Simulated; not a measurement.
# Run report: BN, single-point calculation

System: BN (Pm-3m, 2 atoms in the cell).
Method: DFT, PBEsol, plane waves, PAW, no spin polarisation.

The structure was built on a prototype by a generator. Some settings of this run were made unusual or wrong on purpose. The geometry comes from this level: r2SCAN. Figures and captions count atoms from 1; the log counts them from 0 in places.

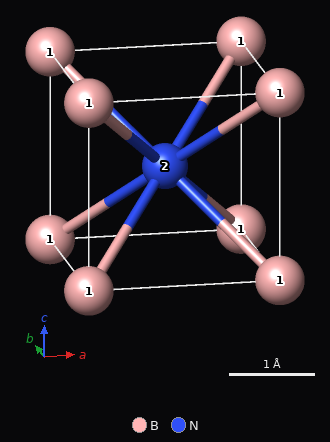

**Figure 1.** The structure as given in the input (ball-and-stick view of the cell of the calculation, seen slightly off an axis; atoms are numbered from 1 in the order of the input). An atom can appear more than once, as a periodic image. Near neighbours in the periodic cell (some may lie outside the picture): B has 8 N at 2.00 Å; N has 8 B at 2.00 Å.

**Input file**
```yaml
crystal:
  lattice:
    - [2.3148041859, 0.0, 0.0]
    - [0.0, 2.3148041859, 0.0]
    - [0.0, 0.0, 2.3148041859]
  atoms:
    - { symbol: B, position: [0.0, 0.0, 0.0] }
    - { symbol: "N", position: [0.5, 0.5, 0.5] }
kpoints:
  mp_grid: { grid: [1, 1, 1] }
hamiltonian:
  xc: pbesol
scf:
  occupations: { method: fermi_dirac, width: 0.02 }
output:
  optics:
    e_range: [2, 30]
    de: 0.1
    sigma: 0.25
    scissors: 0
    scheme: gaussian
    drude_damping: 0.1
    bands: { spectra_wanted_up_to: 30 }
```

Command:
```bash
dft run input.yaml --threads 4 --pin off --max-ram 3686MiB --backend cpu --events-out ev --progress --plain --runs-dir out
```

**Log**
```
Engine: dft, x86_64-unknown-linux-gnu
Pseudopotentials: kind: paw
Pseudopotential: B, paw, valence charge 3, recommended cutoff 420 eV (normal), B.paw
Pseudopotential: N, paw, valence charge 5, recommended cutoff 420 eV (normal), N.paw
Functional definition: PBEsol
  exchange = pbesol_x
  correlation = pbesol_c
Crystal: 2 atoms, lattice volume = 12.403 Å³
Basis set: ecut = 420 eV, 251 PW (Γ)
Bands: 8, of which v1, the nominal top of the filled ones, is band 4 counted from 1 (3 counted from 0)
Symmetry: 48 space group operations
Space group: Pm-3m (ITA 221), of the structure as read, at distance tolerance 2.3e-5 Å
k-points: 1
Non-local potential: B, projectors of the file, l = 0: 2, l = 1: 2, l = 2: 1
Non-local potential: N, projectors of the file, l = 0: 2, l = 1: 2, l = 2: 1
PAW form: soft (Blöchl's): semilocal exchange-correlation on the pseudo side does not see the compensation charge
PAW frozen core: B, regenerated for the run's functional, and the local potential with it (the file was generated under x = pbe(κ = 0.804, μ = 0.2195149727645171), c = pbe(β = 0.06672455060314922))
PAW frozen core: N, regenerated for the run's functional, and the local potential with it (the file was generated under x = pbe(κ = 0.804, μ = 0.2195149727645171), c = pbe(β = 0.06672455060314922))
PAW one-centre angular grid: B, 110 points (default); XC on 64 Gauss nodes
PAW one-centre angular grid: N, 110 points (default); XC on 64 Gauss nodes
Initial density: superposition of atomic densities (neutral atoms: chi_scale 0, normalization atom), corrected by the library's trained network
Initial wavefunctions: pseudopotential atomic-orbital guess
Functional: x = pbesol(κ = 0.804, μ = 0.12345679012345678), c = pbesol(β = 0.046)
SCF iter   1: F=—  HF=-517.019037 eV  |F-HF|=—  |Δ(HF+E_count)|=         —  Δρ=1.07e-1  dr2=9.57e-1  ethr=1.77e-3  ⟨swp⟩=5.0  Hψ=57  notcnv=0
preconditioner: auto → none  [insulator: Δε(μ)=3.749 eV  Ē_g=15.585 eV  σ=0.020 eV  W_gap=1.00  n_scr=0 (ndim 8)  ℏωp=29.8 eV  f_vac=0.000  D(μ)=0.00/eV (n_scr^D=0)  ε∞_Penn≈4.7]
SCF iter   2: F=—  HF=-516.861060 eV  |F-HF|=—  |Δ(HF+E_count)|=   1.58e-1  Δρ=4.59e-2  dr2=1.44e-1  ethr=1.77e-3  ⟨swp⟩=2.0  Hψ=23  notcnv=0
SCF iter   3: F=—  HF=-516.891029 eV  |F-HF|=—  |Δ(HF+E_count)|=   3.00e-2  Δρ=6.52e-3  dr2=2.07e-3  ethr=1.77e-3  ⟨swp⟩=3.0  Hψ=16  notcnv=0
SCF iter   4: F=—  HF=-516.893231 eV  |F-HF|=—  |Δ(HF+E_count)|=   2.20e-3  Δρ=4.24e-4  dr2=2.07e-5  ethr=2.59e-5  ⟨swp⟩=2.0  Hψ=16  notcnv=0
SCF iter   5: F=—  HF=-516.893234 eV  |F-HF|=—  |Δ(HF+E_count)|=   3.03e-6  Δρ=4.16e-5  dr2=1.52e-7  ethr=2.59e-7  ⟨swp⟩=1.0  Hψ=8  notcnv=0
SCF iter   6: F=—  HF=-516.893233 eV  |F-HF|=—  |Δ(HF+E_count)|=   8.21e-7  Δρ=2.24e-6  dr2=4.53e-10  ethr=1.90e-9  ⟨swp⟩=2.0  Hψ=12  notcnv=0
SCF iter   7: F=-516.893233 eV  HF=-516.893233 eV  |F-HF|=3.75e-12  |Δ(HF+E_count)|=  7.80e-11  Δρ=2.02e-7  dr2=4.75e-12  ethr=1.00e-12  ⟨swp⟩=2.0  Hψ=16  notcnv=0
SCF 1 converged in 7 iterations: F = -516.893233 eV  dr2 = 4.75e-12
  greatest PAW one-centre occupation: 0.643 electrons in one spin orbital (limit 2), on the N atom at site 1 (counted from 0), in its partial waves of l = 1
```

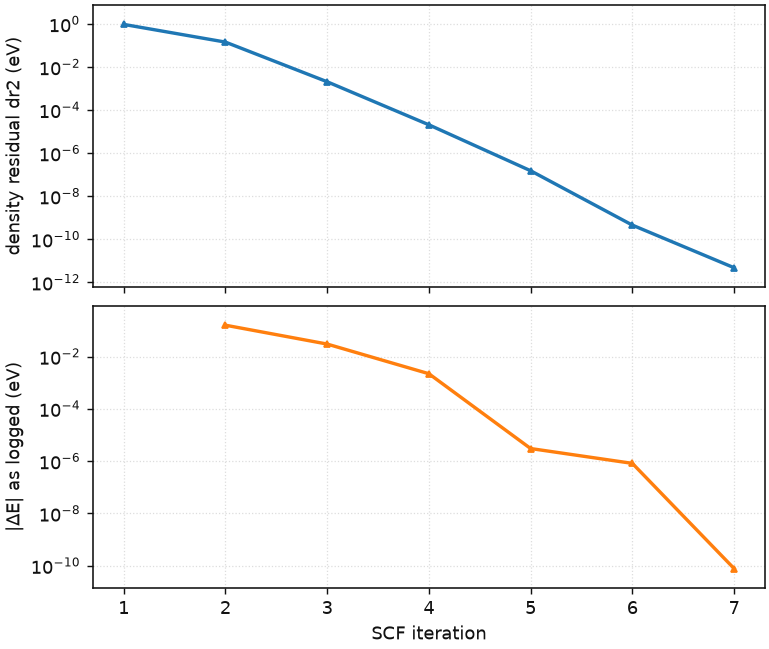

**Figure 2.** Convergence of the self-consistent field: density residual dr2 and size of the energy change against the SCF iteration. The residual falls at every step.

```
NSCF: frozen V_eff on 1 k-points
Optics k sum: 0 of 1 k-points
Optics k sum: 1 of 1 k-points
Optics k sum: 0 of 1 k-points
Optics k sum: 0 of 1 k-points
Optics k sum: 1 of 1 k-points
Optics k sum: 0 of 1 k-points
Optics k sum: 1 of 1 k-points
Optics k sum: 0 of 1 k-points
Optics k sum: 1 of 1 k-points
Optics k sum: 0 of 1 k-points
Optics k sum: 1 of 1 k-points
Optics k sum: 0 of 1 k-points
Optics k sum: 1 of 1 k-points
WARN: output.optics: on 202 of the rows wanted, those up to 30.000 eV, the energy-loss function is not bounded in the bands left out, and is left empty along some axis. In full: what the bands over the 18 summed would add to eps1, eps2 and the energy-loss function is held between a lower and an upper bound (7 Lanczos steps). eps1, eps2 and their loss function (loss_summed_bands) are given on every row as the summed bands alone make them. Along an axis, on a row where the two bounds hold the loss function to about 1 % of the greater of itself and 0.5 % of |1/eps|, its cell (loss_completed) is given, with the completed eps1 and eps2 that it is formed of (a cell that is left empty reads nan in the table and null in the record). The two bounds hold it so along every axis on 79 of the 281 rows up to 30.000 eV; on the other 202, the lowest at 9.900 eV, those cells are left empty along some axis; the steps ended with no row wanted left that a further step could bound, as where the summed bands' own error is too great, or, of a sum inside the cells of its k-points, where these part, or are assumed to part, too far in what the bands left out add (a denser output.optics.nscf_kmesh narrows that). The run works to bound the rows up to 30.000 eV and no higher ones: a peak of the loss function over that energy may be left empty with no warning. To have the run work for it, set output.optics.bands.spectra_wanted_up_to to a higher energy. perfect_screening_sum, loss_f_sum_n_eff and, beside carriers, perfect_screening_limit are those of loss_summed_bands: over the bounded function the two sums would run over rows that are not all bounded, and lack what the bands left out lay past the top of the energy grid. Bounded is said of the bands left out alone, which are those that the basis at basis.ecutwfc holds: it says nothing of that cutoff, of the k-point mesh, of what the sum inside its cells errs by (eps2_relative_error), of the factors of all_electron_strengths, nor of how far the SCF is converged. The bands left out are taken at the k-points, and what their mean over the points' cells stands off that by is in neither bound: what is assumed of it, which the test of a row counts in, is 0.50 % of |eps| at the most among the values given; a lone k-point or star has no spread of its own, and two or three are taken to part by no less than one; an output.optics.nscf_kmesh whose points fall into four stars or more gives its own (unshifted, two points a side of a simple cubic cell, which gave two of 64 atoms their empty rows back, and three of a face- or body-centred one)
SCF converged after 7 iterations
Free energy (F): -516.893233 eV
Harris-Foulkes:  -516.893233 eV  (|F-HF|=3.75e-12)
Internal energy: -516.893233 eV  (E = F + TS)
E sigma→0 (E₀):  -516.893233 eV
Fermi energy:    13.230346 eV
--- Per-component energies (eV) ---
  E_band       = 51.973551
  E_kinetic    = 195.761204
  E_local      = -140.423369  (includes V_loc(G=0)·N_el)
  E_nonlocal   = 49.461156
  E_hartree    = 39.064886
  E_xc         = -86.213466
  E_vxc        = -107.377600  (∫ρ·V_xc dr)
  E_paw        = -199.709420  (= ΣΔE_a)
  E_vpaw       = -23.577763  (= ΣTr[D̂ρ^β])
  E_aug_tail   = 0.000130  (compensation charges beyond the density's cutoff)
  E_ewald      = -374.877164
  E_core_change = 0.042810  (= ΣΔE_core)
  E_smearing   = -0.000000  (= −TS)
  E_closure    = 0.000000  (closes the sum)
  Σ components = -516.893233   (vs F -516.893233, Δ=0.00e0)
--- Band table (eV) ---
  k-point 0: bands = ["-7.9574", "11.3147", "11.3147", "11.3147", "15.1240", "24.4305", "24.4305", "24.4305"]
```

**File optics_head.txt**
```
# E[eV]	eps2_interband_xx	eps2_interband_yy	eps2_interband_zz	eps2_interband_xy	eps2_interband_xz	eps2_interband_yz	eps1_interband_xx	eps1_interband_yy	eps1_interband_zz	eps1_interband_xy	eps1_interband_xz	eps1_interband_yz	eps2_xx	eps2_yy	eps2_zz	eps2_xy	eps2_xz	eps2_yz	eps1_xx	eps1_yy	eps1_zz	eps1
# format = dft-optics/6
# intraband_term = drude
# n_periodic_directions = 3
# eps1_interband_at_0(xx yy zz xy xz yz) = 87.187144 87.187144 87.187144 -0.000000 0.000000 -0.000000
# eps1_interband_at_0_completed(xx yy zz) = 87.213313 87.213313 87.213313
# k_sum = mesh_cells
# eps2_relative_error = 0.7682
# drude_weight_relative_error = 54364.5156
# eps1_interband_at_0_relative_error = 1.9972
# f_sum_interband_n_eff(xx yy zz) = 5.059723 5.059723 5.059723
# f_sum_interband_n_eff_momentum_only(xx yy zz) = 6.248063 6.248063 6.248063
# fermi_ev = 13.441139
# fermi_mp_grid = 1 1 1
# fermi_mp_shift = 0 0 0
# occupation_method = fermi_dirac
# smearing_width_ev = 2e-2
# drude_damping_ev = 1e-1
# drude_plasma_energy_squared_ev2(xx yy zz xy xz yz) = 185.372767 185.372767 185.372767 0.000000 0.000000 0.000000
# drude_plasma_energy_ev(xx yy zz) = 13.615167 13.615167 13.615167
# f_sum_intraband_n_eff(xx yy zz) = 1.667532 1.667532 1.667532
# unresolved_interband_energy_squared_ev2(xx yy zz xy xz yz) = 0.000000 0.000000 0.000000 0.000000 0.000000 0.000000
# f_sum_unresolved_interband_n_eff(xx yy zz) = 0.000000 0.000000 0.000000
# f_sum_n_eff(xx yy zz) = 6.727255 6.727255 6.727255 of n_electrons = 8.000000
# loss_f_sum_n_eff(xx yy zz) = 6.663672 6.663672 6.663672
# perfect_screening_sum(xx yy zz) = 0.999985 0.999985 0.999985
# perfect_screening_sum_on_rows(xx yy zz) = 0.999985 0.999985 0.999985
# perfect_screening_limit(xx yy zz) = 1.000000 1.000000 1.000000
# the maxima of the summed bands' own loss function (the loss_summed_bands columns) are measured between the rows too: peak_sampling_summed_bands says what part of their heights the rows count for, and missed_extrema_summed_bands lists those of which they count for under four fifths, the half width
# peak_sampling_summed_bands_xx(least_part_sampled least_sampled_at_ev n_extrema n_missed) = 9.906434e-1 3.7235308715517497 10 0
# peak_sampling_summed_bands_yy(least_part_sampled least_sampled_at_ev n_extrema n_missed) = 9.906434e-1 3.723530871551749 10 0
# peak_sampling_summed_bands_zz(least_part_sampled least_sampled_at_ev n_extrema n_missed) = 9.906434e-1 3.7235308715517483 10 0
# peak_sampling_completed and missed_extrema_completed say the same of the loss function that is bounded in the bands left out (the loss_completed columns), of its maxima between two points that are bounded alone
# peak_sampling_completed_xx(least_part_sampled least_sampled_at_ev n_extrema n_missed) = 9.915209e-1 3.722371559348744 3 0
# peak_sampling_completed_yy(least_part_sampled least_sampled_at_ev n_extrema n_missed) = 9.915209e-1 3.722371559348744 3 0
# peak_sampling_completed_zz(least_part_sampled least_sampled_at_ev n_extrema n_missed) = 9.915209e-1 3.7223715593487436 3 0
# n_bands = 18
# n_bands_set_by = photon_energy
# the loss_summed_bands columns' heights are not shown to be converged in n_bands (drawn for output.optics.bands)
# valid_up_to_ev = 41.552894
# evaluated_top_ev = 69.400000
# all_electron_strengths = true
# band_completion = completed
# the eps1, eps2 and loss_summed_bands columns, and eps_inf_summed_bands or eps1_interband_at_0, are the summed bands' own on every row. eps_inf is eps_inf_completed where that is given along all three axes. loss_summed_bands is the loss function of that eps1 and eps2 (beside carriers the total's).
# response = whole
# tolerance = 0.01
# method = lanczos_chains
# lanczos_steps = 7
# chains_run = together
# ended_by = wanted_rows_settled
# boundable_up_to_ev = 41.552887
# wanted_up_to_ev = 30.000000
# the run works to bound the rows up to wanted_up_to_ev and no higher ones, so that a peak of the completed columns over that energy may read nan with no warning: a higher spectra_wanted_up_to under output.optics.bands (a deck at auto types it in the place of auto) has the run work for it too
# change_inside_cells = 0.0050 (assumed)
# the bands left out are taken at the k-points, and what their mean over the points' cells stands off that by is in neither bound: this much, as a part of |eps| at the most among the values given, which the test of a row counts in (under method = linear_solves it holds an estimate of how far a sum a
# bound_at_0(xx yy zz) = bounded bounded bounded
# rows_by_bound_xx(bounded bounds_too_wide limited_by_band_error limited_by_mesh_spread above_boundable_range not_finite) = 79 0 0 202 0 0
# rows_by_bound_yy(bounded bounds_too_wide limited_by_band_error limited_by_mesh_spread above_boundable_range not_finite) = 79 0 0 202 0 0
# rows_by_bound_zz(bounded bounds_too_wide limited_by_band_error limited_by_mesh_spread above_boundable_range not_finite) = 79 0 0 202 0 0
# bounded_ranges_ev_xx = 2.000000-9.800000
# bounded_ranges_ev_yy = 2.000000-9.800000
# bounded_ranges_ev_zz = 2.000000-9.800000
```

**Outcome**

```json
{"quantity": "outcome", "value": "converged"}
{"quantity": "space group (tolerance 0.01 Å)", "value": "Pm-3m (221)"}
{"quantity": "electrons treated", "value": "8"}
{"quantity": "free energy", "value": "−516.8932 eV"}
{"quantity": "Fermi energy", "value": "13.230 eV"}
{"quantity": "gap on the k-point mesh", "value": "3.81 eV"}
{"quantity": "hardware", "value": "4 threads of Intel Xeon (Granite Rapids), 32 GiB of memory available, shared host"}
{"quantity": "wall time", "value": "0.69 s (CPU time 1.6 s)"}
{"quantity": "peak memory", "value": "0.39 GiB"}
```

**What went wrong**

Some settings of this run were drawn to be unusual or wrong. It converged; results that depend on the unusual settings are not reference values. Notes on the run: the optical spectrum is taken on partly filled bands. So coarse a mesh can miss the band edges, so the true gap of this method can be much smaller, or zero.
